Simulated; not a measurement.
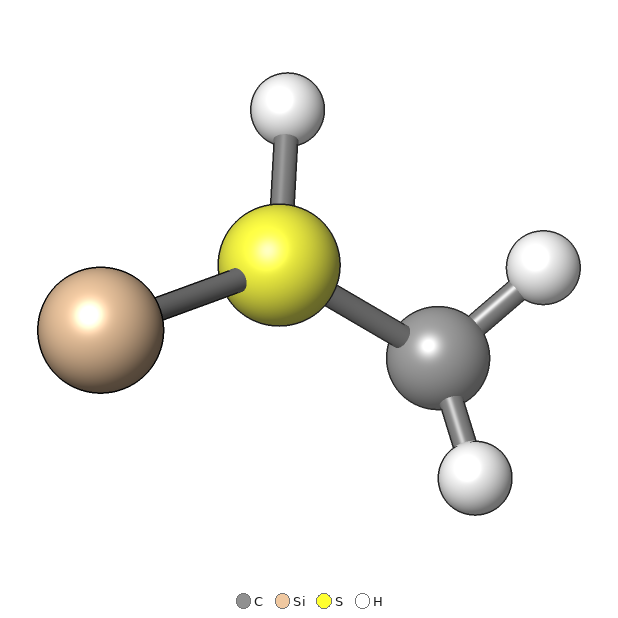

The picture shows a molecular structure as a ball-and-stick model.

The species has charge −1 and is a spin singlet. Computed geometry: PBE-D4/def2-SVPD optimisation. No frequency run is at hand to confirm it as a minimum.

### Give the formula.

CH3SSi(-), 6 atoms: 1 carbon, 3 hydrogen, 1 sulfur and 1 silicon.

### How many sets of symmetry-equivalent atoms are there?

6: 1 C, 1 Si, 1 S, 1 H, 1 H, 1 H.

### How many bonds of each kind are drawn?

2 C–H, 1 S–Si, 1 C–S, 1 S–H. Sticks follow a distance rule.

Time and hardware: the calculation behind this (6 atoms in its input) took 20 s (wall time) on 2 threads of Arm Neoverse V2. The host was shared, so the time is rough. The program was a development build.
